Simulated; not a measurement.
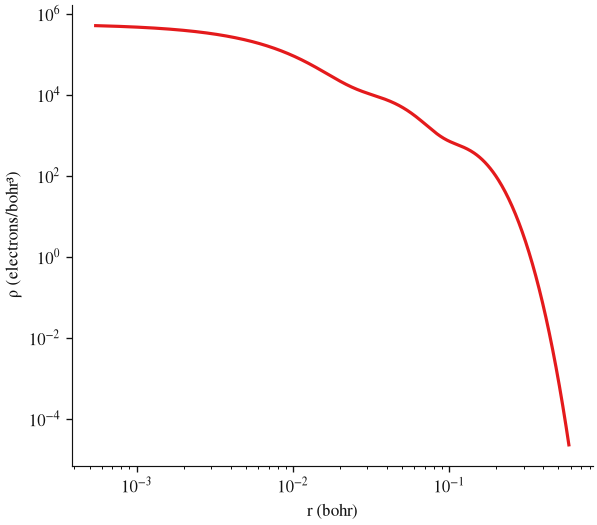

System: U⁷⁰⁺ (Z = 92, 22 electrons), configuration [Ar] 3d4 (high spin). Level of theory: non-relativistic Kohn-Sham, TPSS, spin-polarised, spherical densities, point nucleus. Computed with the in-house radial solver.

The plot shows the electron density ρ(r) on a logarithmic scale.

**What does the plot show?**

The density falls from 510000 electrons/bohr³ at the inner end (r = 0.00055 bohr) to 0.001 at r = 0.499 bohr, a common measure of the size of an atom or ion. At the nucleus d ln ρ/dr is −180 per bohr, near the cusp value −2Z = −184. The steps in the slope mark the shells; the radial density has its minima at 0.021 and 0.097 bohr.

Timing: the run behind this needed 0.15 s (wall time) on one thread (processor not recorded).
